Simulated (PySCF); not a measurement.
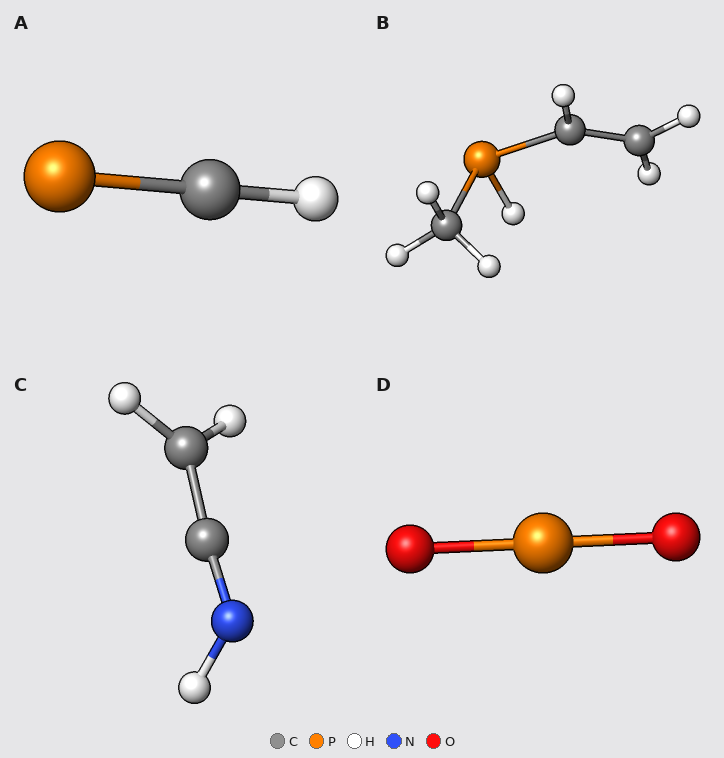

Figure drawn from computed geometries.

**Which panel belongs to which SMILES?**
(1) C#P
(2) C=C=N
(3) O=[P+]=O
(4) C=CPC

A is (1), B is (4), C is (2), D is (3).

Run times: 4 timed runs behind this (inputs of 3 to 11 atoms) took 1.8 to 12 s of wall time each, on one thread of Arm Neoverse V1 or Arm Neoverse V2. The hosts were shared, so the times are rough.
